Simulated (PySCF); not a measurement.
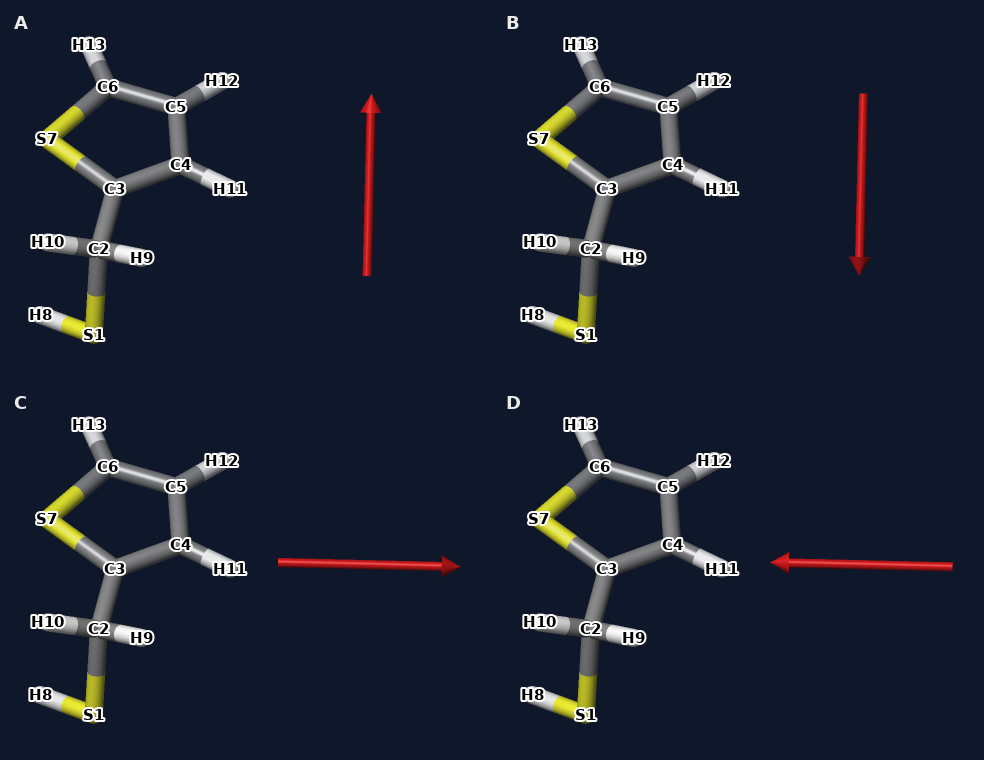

The same molecule four times, each with an arrow. Geometry: an end point of a reaction path computed with GFN2-xTB. Method: PBE0/pcSseg-1, gas phase (PySCF 2.14.0).

Which arrow points along the dipole moment, from the negative to the positive end?

A. The dipole moment is 1.44 D; it points from the side of S1 to the side of H13 (the outermost atoms at the two ends).

Run time: the PBE0/pcSseg-1 NMR shielding run behind this (13 atoms in its input) needed 23 s of wall time on one thread of Intel Xeon Platinum 8488C, with a peak memory of 0.77 GiB. The host was shared with other jobs.
